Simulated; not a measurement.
## Molecular dynamics of AlH2BrClOF (part 1 of 5)

- system: AlH2BrClOF
- method: RKS r2SCANh-D4/def2-SVP

It belongs to a series of runs on one base structure; here: dynamics from the highest image of the converged band.

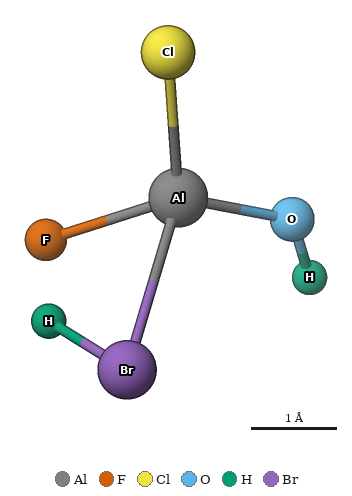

**Figure 1.** The starting structure (ball-and-stick view, seen at an oblique angle). Sticks mark near contacts.

### Summary

| quantity | value |
| --- | --- |
| outcome | finished |
| mean temperature over the second half | 239 K |
| trajectory | 200 steps, 100 fs |
| ensemble | nve |
| temperature in the input | 300.0 K |
| time step | 0.5 fs |
| potential energy (last step) | −93945.6505 eV |
| mean-field energy (last step) | −93945.6038 eV |
| largest force (length of the vector) (last step) | 0.808 eV/Å |
| hardware | 4 threads of Arm Neoverse V2, 24 GiB of memory available, shared host |
| wall time | 7.8 min (CPU time 30 min) |
| peak memory | 0.28 GiB |

### Remarks

So short a trajectory is not equilibrated.

### Input
```yaml
crystal:
  periodic: [false, false, false]
  atoms:
    - { symbol: Al, position_ang: [0.092273, -0.31676, -0.027217] }
    - { symbol: F, position_ang: [0.043579, 0.014818, 1.713482] }
    - { symbol: Cl, position_ang: [1.82809, 0.376701, -0.946462] }
    - { symbol: O, position_ang: [-1.373082, -0.24676, -0.843539] }
    - { symbol: H, position_ang: [-2.26238, -0.466045, -0.571225] }
    - { symbol: Br, position_ang: [0.537176, -2.599373, 1.006887] }
    - { symbol: H, position_ang: [0.306443, -1.276682, 1.860473] }
basis:
  gaussian: { orbitals: def2-SVP }
hamiltonian:
  xc: r2scanh
  dispersion: d4
md:
  timestep: 0.5
  n_steps: 200
  ensemble: nve
  temperature: 300.0
  initial_velocities: maxwell_boltzmann
  seed: 11864
```

Run as:
```bash
dft run input.yaml --threads 4 --pin off --max-ram 5120MiB --backend cpu --events-out ev --progress --plain --runs-dir out
```

### Log
```
Engine: dft, aarch64-unknown-linux-gnu
Functional definition: r2SCANh
  parameter a = 0.1
  parameter k0 = 0.174
  parameter k1 = 0.065
  parameter a1 = 4.9479
  exchange = (1 - a)*r2scan_x(k0 = k0, k1 = k1, a1 = a1) + a*exact_x
  correlation = r2scan_c
1056 factors; integrals over basis functions are off by at most 3.9e-4 eV
mean field evaluation 1: about -93939.6974 eV, gradient 5.9e1 eV
mean field evaluation 2: about -93921.5822 eV, gradient 1.1e2 eV
mean field evaluation 4: about -93945.6379 eV, gradient 6.2e0 eV
mean field evaluation 8: about -93945.7031 eV, gradient 4.1e-1 eV
mean field evaluation 16: about -93945.7034 eV, gradient 3.1e-5 eV
mean field -93945.70343251 eV, -3452.4409224600 hartree, gradient 3.1e-5 eV, S^2 0.000000; 0 other end points of the search recorded, 0 dependent functions left out
the calculation of the forces begins
reference -93945.70344210 eV, -3452.4409228122 hartree; 42, 42 occupied and 64, 64 virtual orbitals, 1056 factors
md step     0: t =     0.00 fs  T =   300.0 K  F+E_penalty+E_count = -93945.75108222 eV  E_kin = 0.193890 eV  conserved = -93945.55719222 eV  (26 SCF iters)
these checks for a lower state are left out or cut short: starts, cluster_reference, orbital_swaps, neighbouring_geometries, increment
1056 factors; integrals over basis functions are off by at most 3.8e-4 eV
mean field -93945.70248955 eV, -3452.4408878068 hartree, gradient 2.4e-5 eV, S^2 0.000000; 0 other end points of the search recorded, 0 dependent functions left out
the calculation of the forces begins
reference -93945.70249914 eV, -3452.4408881592 hartree; 42, 42 occupied and 64, 64 virtual orbitals, 1056 factors
md step     1: t =     0.50 fs  T =   298.6 K  F+E_penalty+E_count = -93945.75013344 eV  E_kin = 0.192965 eV  conserved = -93945.55716836 eV  (29 SCF iters)
[... from here on the SCF iterations and repeated set-up lines of each step are left out, up to the last step ...]
md step     2: t =     1.00 fs  T =   294.9 K  F+E_penalty+E_count = -93945.74771452 eV  E_kin = 0.190608 eV  conserved = -93945.55710614 eV  (28 SCF iters)
md step     3: t =     1.50 fs  T =   290.5 K  F+E_penalty+E_count = -93945.74480295 eV  E_kin = 0.187765 eV  conserved = -93945.55703841 eV  (29 SCF iters)
md step     4: t =     2.00 fs  T =   287.0 K  F+E_penalty+E_count = -93945.74246305 eV  E_kin = 0.185465 eV  conserved = -93945.55699773 eV  (24 SCF iters)
md step     5: t =     2.50 fs  T =   285.2 K  F+E_penalty+E_count = -93945.74133862 eV  E_kin = 0.184337 eV  conserved = -93945.55700136 eV  (24 SCF iters)
md step     6: t =     3.00 fs  T =   285.2 K  F+E_penalty+E_count = -93945.74137195 eV  E_kin = 0.184325 eV  conserved = -93945.55704655 eV  (24 SCF iters)
md step     7: t =     3.50 fs  T =   285.8 K  F+E_penalty+E_count = -93945.74184750 eV  E_kin = 0.184736 eV  conserved = -93945.55711156 eV  (28 SCF iters)
md step     8: t =     4.00 fs  T =   285.6 K  F+E_penalty+E_count = -93945.74174674 eV  E_kin = 0.184585 eV  conserved = -93945.55716178 eV  (28 SCF iters)
md step     9: t =     4.50 fs  T =   283.3 K  F+E_penalty+E_count = -93945.74028778 eV  E_kin = 0.183122 eV  conserved = -93945.55716617 eV  (28 SCF iters)
md step    10: t =     5.00 fs  T =   279.0 K  F+E_penalty+E_count = -93945.73740165 eV  E_kin = 0.180286 eV  conserved = -93945.55711562 eV  (28 SCF iters)
md step    11: t =     5.50 fs  T =   273.6 K  F+E_penalty+E_count = -93945.73386240 eV  E_kin = 0.176829 eV  conserved = -93945.55703381 eV  (28 SCF iters)
md step    12: t =     6.00 fs  T =   269.1 K  F+E_penalty+E_count = -93945.73091601 eV  E_kin = 0.173948 eV  conserved = -93945.55696790 eV  (29 SCF iters)
md step    13: t =     6.50 fs  T =   267.1 K  F+E_penalty+E_count = -93945.72956326 eV  E_kin = 0.172605 eV  conserved = -93945.55695859 eV  (28 SCF iters)
md step    14: t =     7.00 fs  T =   267.6 K  F+E_penalty+E_count = -93945.72994866 eV  E_kin = 0.172938 eV  conserved = -93945.55701041 eV  (29 SCF iters)
md step    15: t =     7.50 fs  T =   269.5 K  F+E_penalty+E_count = -93945.73129213 eV  E_kin = 0.174204 eV  conserved = -93945.55708836 eV  (29 SCF iters)
md step    16: t =     8.00 fs  T =   271.2 K  F+E_penalty+E_count = -93945.73241378 eV  E_kin = 0.175270 eV  conserved = -93945.55714385 eV  (29 SCF iters)
md step    17: t =     8.50 fs  T =   271.3 K  F+E_penalty+E_count = -93945.73246966 eV  E_kin = 0.175323 eV  conserved = -93945.55714675 eV  (28 SCF iters)
md step    18: t =     9.00 fs  T =   269.7 K  F+E_penalty+E_count = -93945.73141634 eV  E_kin = 0.174316 eV  conserved = -93945.55710076 eV  (28 SCF iters)
md step    19: t =     9.50 fs  T =   267.6 K  F+E_penalty+E_count = -93945.72997169 eV  E_kin = 0.172937 eV  conserved = -93945.55703420 eV  (29 SCF iters)
md step    20: t =    10.00 fs  T =   266.4 K  F+E_penalty+E_count = -93945.72918065 eV  E_kin = 0.172198 eV  conserved = -93945.55698256 eV  (29 SCF iters)
md step    21: t =    10.50 fs  T =   267.5 K  F+E_penalty+E_count = -93945.72986094 eV  E_kin = 0.172889 eV  conserved = -93945.55697157 eV  (29 SCF iters)
md step    22: t =    11.00 fs  T =   271.1 K  F+E_penalty+E_count = -93945.73219588 eV  E_kin = 0.175188 eV  conserved = -93945.55700757 eV  (29 SCF iters)
md step    23: t =    11.50 fs  T =   276.3 K  F+E_penalty+E_count = -93945.73563456 eV  E_kin = 0.178560 eV  conserved = -93945.55707501 eV  (29 SCF iters)
md step    24: t =    12.00 fs  T =   281.6 K  F+E_penalty+E_count = -93945.73913781 eV  E_kin = 0.181996 eV  conserved = -93945.55714186 eV  (28 SCF iters)
md step    25: t =    12.50 fs  T =   285.5 K  F+E_penalty+E_count = -93945.74168322 eV  E_kin = 0.184511 eV  conserved = -93945.55717218 eV  (29 SCF iters)
md step    26: t =    13.00 fs  T =   287.3 K  F+E_penalty+E_count = -93945.74282055 eV  E_kin = 0.185675 eV  conserved = -93945.55714515 eV  (28 SCF iters)
md step    27: t =    13.50 fs  T =   287.7 K  F+E_penalty+E_count = -93945.74298226 eV  E_kin = 0.185911 eV  conserved = -93945.55707139 eV  (28 SCF iters)
md step    28: t =    14.00 fs  T =   288.3 K  F+E_penalty+E_count = -93945.74330779 eV  E_kin = 0.186315 eV  conserved = -93945.55699290 eV  (28 SCF iters)
md step    29: t =    14.50 fs  T =   290.9 K  F+E_penalty+E_count = -93945.74499801 eV  E_kin = 0.188039 eV  conserved = -93945.55695903 eV  (28 SCF iters)
md step    30: t =    15.00 fs  T =   296.4 K  F+E_penalty+E_count = -93945.74856911 eV  E_kin = 0.191577 eV  conserved = -93945.55699218 eV  (27 SCF iters)
md step    31: t =    15.50 fs  T =   304.0 K  F+E_penalty+E_count = -93945.75351746 eV  E_kin = 0.196446 eV  conserved = -93945.55707137 eV  (28 SCF iters)
md step    32: t =    16.00 fs  T =   311.8 K  F+E_penalty+E_count = -93945.75863764 eV  E_kin = 0.201490 eV  conserved = -93945.55714791 eV  (28 SCF iters)
md step    33: t =    16.50 fs  T =   318.1 K  F+E_penalty+E_count = -93945.76275435 eV  E_kin = 0.205574 eV  conserved = -93945.55718021 eV  (29 SCF iters)
md step    34: t =    17.00 fs  T =   322.1 K  F+E_penalty+E_count = -93945.76535829 eV  E_kin = 0.208200 eV  conserved = -93945.55715797 eV  (28 SCF iters)
md step    35: t =    17.50 fs  T =   324.4 K  F+E_penalty+E_count = -93945.76678055 eV  E_kin = 0.209679 eV  conserved = -93945.55710136 eV  (28 SCF iters)
md step    36: t =    18.00 fs  T =   326.2 K  F+E_penalty+E_count = -93945.76789288 eV  E_kin = 0.210848 eV  conserved = -93945.55704490 eV  (29 SCF iters)
md step    37: t =    18.50 fs  T =   328.9 K  F+E_penalty+E_count = -93945.76957310 eV  E_kin = 0.212554 eV  conserved = -93945.55701897 eV  (26 SCF iters)
md step    38: t =    19.00 fs  T =   333.0 K  F+E_penalty+E_count = -93945.77222600 eV  E_kin = 0.215189 eV  conserved = -93945.55703731 eV  (26 SCF iters)
md step    39: t =    19.50 fs  T =   338.0 K  F+E_penalty+E_count = -93945.77556510 eV  E_kin = 0.218473 eV  conserved = -93945.55709220 eV  (26 SCF iters)
md step    40: t =    20.00 fs  T =   342.8 K  F+E_penalty+E_count = -93945.77873600 eV  E_kin = 0.221579 eV  conserved = -93945.55715733 eV  (27 SCF iters)
md step    41: t =    20.50 fs  T =   345.9 K  F+E_penalty+E_count = -93945.78073686 eV  E_kin = 0.223541 eV  conserved = -93945.55719632 eV  (26 SCF iters)
md step    42: t =    21.00 fs  T =   346.3 K  F+E_penalty+E_count = -93945.78097503 eV  E_kin = 0.223793 eV  conserved = -93945.55718227 eV  (27 SCF iters)
md step    43: t =    21.50 fs  T =   344.4 K  F+E_penalty+E_count = -93945.77968005 eV  E_kin = 0.222565 eV  conserved = -93945.55711465 eV  (27 SCF iters)
md step    44: t =    22.00 fs  T =   341.8 K  F+E_penalty+E_count = -93945.77790048 eV  E_kin = 0.220874 eV  conserved = -93945.55702640 eV  (26 SCF iters)
md step    45: t =    22.50 fs  T =   340.4 K  F+E_penalty+E_count = -93945.77699065 eV  E_kin = 0.220022 eV  conserved = -93945.55696836 eV  (25 SCF iters)
md step    46: t =    23.00 fs  T =   341.7 K  F+E_penalty+E_count = -93945.77783802 eV  E_kin = 0.220862 eV  conserved = -93945.55697588 eV  (27 SCF iters)
md step    47: t =    23.50 fs  T =   345.5 K  F+E_penalty+E_count = -93945.78033147 eV  E_kin = 0.223288 eV  conserved = -93945.55704306 eV  (27 SCF iters)
md step    48: t =    24.00 fs  T =   350.2 K  F+E_penalty+E_count = -93945.78344934 eV  E_kin = 0.226322 eV  conserved = -93945.55712758 eV  (26 SCF iters)
md step    49: t =    24.50 fs  T =   353.9 K  F+E_penalty+E_count = -93945.78589683 eV  E_kin = 0.228715 eV  conserved = -93945.55718138 eV  (26 SCF iters)
md step    50: t =    25.00 fs  T =   355.3 K  F+E_penalty+E_count = -93945.78683957 eV  E_kin = 0.229659 eV  conserved = -93945.55718050 eV  (27 SCF iters)
md step    51: t =    25.50 fs  T =   354.6 K  F+E_penalty+E_count = -93945.78628191 eV  E_kin = 0.229148 eV  conserved = -93945.55713360 eV  (26 SCF iters)
md step    52: t =    26.00 fs  T =   352.6 K  F+E_penalty+E_count = -93945.78494628 eV  E_kin = 0.227876 eV  conserved = -93945.55707057 eV  (27 SCF iters)
md step    53: t =    26.50 fs  T =   350.9 K  F+E_penalty+E_count = -93945.78381644 eV  E_kin = 0.226792 eV  conserved = -93945.55702422 eV  (26 SCF iters)
md step    54: t =    27.00 fs  T =   350.6 K  F+E_penalty+E_count = -93945.78362544 eV  E_kin = 0.226611 eV  conserved = -93945.55701462 eV  (26 SCF iters)
md step    55: t =    27.50 fs  T =   352.0 K  F+E_penalty+E_count = -93945.78452462 eV  E_kin = 0.227480 eV  conserved = -93945.55704490 eV  (26 SCF iters)
md step    56: t =    28.00 fs  T =   354.2 K  F+E_penalty+E_count = -93945.78604247 eV  E_kin = 0.228944 eV  conserved = -93945.55709827 eV  (25 SCF iters)
md step    57: t =    28.50 fs  T =   356.2 K  F+E_penalty+E_count = -93945.78734870 eV  E_kin = 0.230203 eV  conserved = -93945.55714561 eV  (25 SCF iters)
md step    58: t =    29.00 fs  T =   356.7 K  F+E_penalty+E_count = -93945.78771288 eV  E_kin = 0.230555 eV  conserved = -93945.55715817 eV  (26 SCF iters)
md step    59: t =    29.50 fs  T =   355.6 K  F+E_penalty+E_count = -93945.78694966 eV  E_kin = 0.229826 eV  conserved = -93945.55712406 eV  (25 SCF iters)
md step    60: t =    30.00 fs  T =   353.6 K  F+E_penalty+E_count = -93945.78559345 eV  E_kin = 0.228533 eV  conserved = -93945.55705998 eV  (25 SCF iters)
md step    61: t =    30.50 fs  T =   352.2 K  F+E_penalty+E_count = -93945.78463283 eV  E_kin = 0.227627 eV  conserved = -93945.55700632 eV  (25 SCF iters)
md step    62: t =    31.00 fs  T =   352.6 K  F+E_penalty+E_count = -93945.78489174 eV  E_kin = 0.227889 eV  conserved = -93945.55700251 eV  (25 SCF iters)
md step    63: t =    31.50 fs  T =   354.9 K  F+E_penalty+E_count = -93945.78643504 eV  E_kin = 0.229377 eV  conserved = -93945.55705765 eV  (25 SCF iters)
md step    64: t =    32.00 fs  T =   357.9 K  F+E_penalty+E_count = -93945.78843196 eV  E_kin = 0.231290 eV  conserved = -93945.55714213 eV  (25 SCF iters)
md step    65: t =    32.50 fs  T =   359.6 K  F+E_penalty+E_count = -93945.78960227 eV  E_kin = 0.232394 eV  conserved = -93945.55720801 eV  (25 SCF iters)
md step    66: t =    33.00 fs  T =   358.5 K  F+E_penalty+E_count = -93945.78894411 eV  E_kin = 0.231724 eV  conserved = -93945.55722011 eV  (26 SCF iters)
md step    67: t =    33.50 fs  T =   354.5 K  F+E_penalty+E_count = -93945.78627459 eV  E_kin = 0.229100 eV  conserved = -93945.55717501 eV  (26 SCF iters)
md step    68: t =    34.00 fs  T =   348.4 K  F+E_penalty+E_count = -93945.78229587 eV  E_kin = 0.225199 eV  conserved = -93945.55709719 eV  (26 SCF iters)
md step    69: t =    34.50 fs  T =   342.3 K  F+E_penalty+E_count = -93945.77822684 eV  E_kin = 0.221204 eV  conserved = -93945.55702253 eV  (25 SCF iters)
md step    70: t =    35.00 fs  T =   337.7 K  F+E_penalty+E_count = -93945.77524286 eV  E_kin = 0.218261 eV  conserved = -93945.55698209 eV  (23 SCF iters)
md step    71: t =    35.50 fs  T =   335.8 K  F+E_penalty+E_count = -93945.77398632 eV  E_kin = 0.216996 eV  conserved = -93945.55699036 eV  (23 SCF iters)
md step    72: t =    36.00 fs  T =   336.2 K  F+E_penalty+E_count = -93945.77433382 eV  E_kin = 0.217292 eV  conserved = -93945.55704154 eV  (23 SCF iters)
md step    73: t =    36.50 fs  T =   337.9 K  F+E_penalty+E_count = -93945.77548745 eV  E_kin = 0.218375 eV  conserved = -93945.55711211 eV  (23 SCF iters)
md step    74: t =    37.00 fs  T =   339.1 K  F+E_penalty+E_count = -93945.77634947 eV  E_kin = 0.219181 eV  conserved = -93945.55716890 eV  (25 SCF iters)
md step    75: t =    37.50 fs  T =   338.6 K  F+E_penalty+E_count = -93945.77604106 eV  E_kin = 0.218857 eV  conserved = -93945.55718386 eV  (27 SCF iters)
md step    76: t =    38.00 fs  T =   336.0 K  F+E_penalty+E_count = -93945.77433604 eV  E_kin = 0.217187 eV  conserved = -93945.55714875 eV  (26 SCF iters)
md step    77: t =    38.50 fs  T =   332.2 K  F+E_penalty+E_count = -93945.77177011 eV  E_kin = 0.214685 eV  conserved = -93945.55708535 eV  (26 SCF iters)
md step    78: t =    39.00 fs  T =   328.4 K  F+E_penalty+E_count = -93945.76929954 eV  E_kin = 0.212265 eV  conserved = -93945.55703460 eV  (26 SCF iters)
md step    79: t =    39.50 fs  T =   325.9 K  F+E_penalty+E_count = -93945.76768048 eV  E_kin = 0.210651 eV  conserved = -93945.55702942 eV  (26 SCF iters)
md step    80: t =    40.00 fs  T =   324.8 K  F+E_penalty+E_count = -93945.76697679 eV  E_kin = 0.209907 eV  conserved = -93945.55707025 eV  (27 SCF iters)
md step    81: t =    40.50 fs  T =   324.0 K  F+E_penalty+E_count = -93945.76654789 eV  E_kin = 0.209421 eV  conserved = -93945.55712657 eV  (26 SCF iters)
md step    82: t =    41.00 fs  T =   322.4 K  F+E_penalty+E_count = -93945.76550951 eV  E_kin = 0.208350 eV  conserved = -93945.55715959 eV  (28 SCF iters)
md step    83: t =    41.50 fs  T =   319.0 K  F+E_penalty+E_count = -93945.76332647 eV  E_kin = 0.206178 eV  conserved = -93945.55714815 eV  (28 SCF iters)
md step    84: t =    42.00 fs  T =   314.2 K  F+E_penalty+E_count = -93945.76014648 eV  E_kin = 0.203048 eV  conserved = -93945.55709895 eV  (28 SCF iters)
md step    85: t =    42.50 fs  T =   308.9 K  F+E_penalty+E_count = -93945.75670922 eV  E_kin = 0.199670 eV  conserved = -93945.55703873 eV  (23 SCF iters)
md step    86: t =    43.00 fs  T =   304.7 K  F+E_penalty+E_count = -93945.75394072 eV  E_kin = 0.196943 eV  conserved = -93945.55699790 eV  (23 SCF iters)
md step    87: t =    43.50 fs  T =   302.5 K  F+E_penalty+E_count = -93945.75247897 eV  E_kin = 0.195482 eV  conserved = -93945.55699660 eV  (23 SCF iters)
md step    88: t =    44.00 fs  T =   302.2 K  F+E_penalty+E_count = -93945.75235268 eV  E_kin = 0.195315 eV  conserved = -93945.55703765 eV  (23 SCF iters)
md step    89: t =    44.50 fs  T =   303.0 K  F+E_penalty+E_count = -93945.75293297 eV  E_kin = 0.195827 eV  conserved = -93945.55710563 eV  (24 SCF iters)
md step    90: t =    45.00 fs  T =   303.3 K  F+E_penalty+E_count = -93945.75317480 eV  E_kin = 0.196003 eV  conserved = -93945.55717192 eV  (26 SCF iters)
md step    91: t =    45.50 fs  T =   301.5 K  F+E_penalty+E_count = -93945.75206982 eV  E_kin = 0.194865 eV  conserved = -93945.55720434 eV  (26 SCF iters)
md step    92: t =    46.00 fs  T =   297.0 K  F+E_penalty+E_count = -93945.74914614 eV  E_kin = 0.191964 eV  conserved = -93945.55718217 eV  (27 SCF iters)
md step    93: t =    46.50 fs  T =   290.4 K  F+E_penalty+E_count = -93945.74477978 eV  E_kin = 0.187670 eV  conserved = -93945.55710997 eV  (24 SCF iters)
md step    94: t =    47.00 fs  T =   283.3 K  F+E_penalty+E_count = -93945.74010605 eV  E_kin = 0.183084 eV  conserved = -93945.55702196 eV  (24 SCF iters)
md step    95: t =    47.50 fs  T =   277.8 K  F+E_penalty+E_count = -93945.73649079 eV  E_kin = 0.179526 eV  conserved = -93945.55696495 eV  (23 SCF iters)
md step    96: t =    48.00 fs  T =   275.2 K  F+E_penalty+E_count = -93945.73481620 eV  E_kin = 0.177846 eV  conserved = -93945.55696974 eV  (23 SCF iters)
md step    97: t =    48.50 fs  T =   275.4 K  F+E_penalty+E_count = -93945.73501535 eV  E_kin = 0.177985 eV  conserved = -93945.55703028 eV  (23 SCF iters)
md step    98: t =    49.00 fs  T =   277.0 K  F+E_penalty+E_count = -93945.73616282 eV  E_kin = 0.179054 eV  conserved = -93945.55710891 eV  (23 SCF iters)
md step    99: t =    49.50 fs  T =   278.3 K  F+E_penalty+E_count = -93945.73704474 eV  E_kin = 0.179882 eV  conserved = -93945.55716267 eV  (24 SCF iters)
md step   100: t =    50.00 fs  T =   278.0 K  F+E_penalty+E_count = -93945.73681690 eV  E_kin = 0.179648 eV  conserved = -93945.55716896 eV  (23 SCF iters)
md step   101: t =    50.50 fs  T =   275.8 K  F+E_penalty+E_count = -93945.73536355 eV  E_kin = 0.178230 eV  conserved = -93945.55713335 eV  (26 SCF iters)
md step   102: t =    51.00 fs  T =   272.5 K  F+E_penalty+E_count = -93945.73322493 eV  E_kin = 0.176145 eV  conserved = -93945.55707995 eV  (24 SCF iters)
md step   103: t =    51.50 fs  T =   269.5 K  F+E_penalty+E_count = -93945.73122229 eV  E_kin = 0.174186 eV  conserved = -93945.55703630 eV  (24 SCF iters)
md step   104: t =    52.00 fs  T =   267.7 K  F+E_penalty+E_count = -93945.73001779 eV  E_kin = 0.172994 eV  conserved = -93945.55702403 eV  (23 SCF iters)
md step   105: t =    52.50 fs  T =   267.3 K  F+E_penalty+E_count = -93945.72979818 eV  E_kin = 0.172752 eV  conserved = -93945.55704577 eV  (41 SCF iters)
md step   106: t =    53.00 fs  T =   267.9 K  F+E_penalty+E_count = -93945.73021554 eV  E_kin = 0.173126 eV  conserved = -93945.55708945 eV  (40 SCF iters)
md step   107: t =    53.50 fs  T =   268.4 K  F+E_penalty+E_count = -93945.73058346 eV  E_kin = 0.173453 eV  conserved = -93945.55713021 eV  (42 SCF iters)
md step   108: t =    54.00 fs  T =   267.9 K  F+E_penalty+E_count = -93945.73026632 eV  E_kin = 0.173125 eV  conserved = -93945.55714152 eV  (41 SCF iters)
md step   109: t =    54.50 fs  T =   266.1 K  F+E_penalty+E_count = -93945.72908990 eV  E_kin = 0.171980 eV  conserved = -93945.55710963 eV  (42 SCF iters)
```
